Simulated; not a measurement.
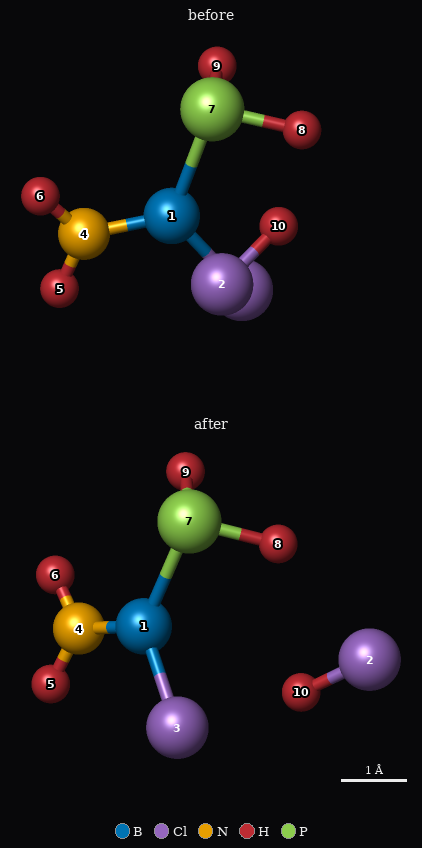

The structure of BPNH₅Cl₂ before (top) and after (bottom) a relaxation, at one scale.

The picture is a ball-and-stick view, seen from a free direction.

The run was meant to prepare an end point of a later path (reaction) calculation, from a guessed geometry; whether the relaxed structure still is that end point isn't judged here.

These are results of an electronic-structure code, RKS PBE0-D4/def2-SVP, not measurements.

The input:
```yaml
crystal:
  periodic: [false, false, false]
  atoms:
    - { symbol: B, position_ang: [-0.036298, 0.611725, -0.256985] }
    - { symbol: Cl, position_ang: [-0.579406, -0.238904, 2.640126] }
    - { symbol: Cl, position_ang: [1.424533, -0.40537, -0.354278] }
    - { symbol: "N", position_ang: [-1.193304, 0.152613, -0.873027] }
    - { symbol: H, position_ang: [-1.246368, -0.753816, -1.320031] }
    - { symbol: H, position_ang: [-2.070056, 0.655923, -0.831989] }
    - { symbol: P, position_ang: [-0.020719, 2.361724, 0.545217] }
    - { symbol: H, position_ang: [1.236525, 2.231048, 1.209133] }
    - { symbol: H, position_ang: [0.582317, 2.994607, -0.58679] }
    - { symbol: H, position_ang: [0.298475, 0.758551, 2.597327] }
basis:
  gaussian: { orbitals: def2-SVP }
hamiltonian:
  xc: pbe0
  dispersion: d4
relax:
  f_tol: 0.03
  max_steps: 50
```

Command:
```bash
dft run input.yaml --threads 2 --pin off --max-ram 3072MiB --backend cpu --events-out ev --progress --plain --runs-dir out
```

**Describe what moved and what it gained.**

The relaxation stopped without meeting its thresholds, so the last structure isn't shown to be converged. The energy falls by 24.3 kJ/mol in 41 accepted moves (48 points after the start). The largest force component goes from 0.97 to 0.2 eV/Å. The line search rejected the trial steps at points 10, 12, 22, 29, 35, 39, 45 of the run, counted from 0. The forces were under the threshold at step 13 (counted from 0), but the run went on from there. Cl2 moves most after the best rigid fit: 2.35 Å. Largest moves by element: Cl 2.35 Å, H 1.68 Å, N 0.72 Å, B 0.52 Å, P 0.46 Å. Among the contacts that change: Cl2–H10 1.329 → 1.303 Å, B1–Cl3 1.783 → 1.797 Å. Bond angles that change, for instance: N4–B1–P7 119.5° → 123.8°, H8–P7–H9 92.1° → 95.9°, Cl3–B1–P7 122.3° → 118.7°. Among other motions, groups turn about B1–P7 by about 65°. The run took 2.5 min on 2 threads of Arm Neoverse V2 (shared host), peak memory 0.24 GiB.

Limits of the set-up: the start holds two separate molecules, 2.2 Å apart at their closest, whose relative position is a soft coordinate.
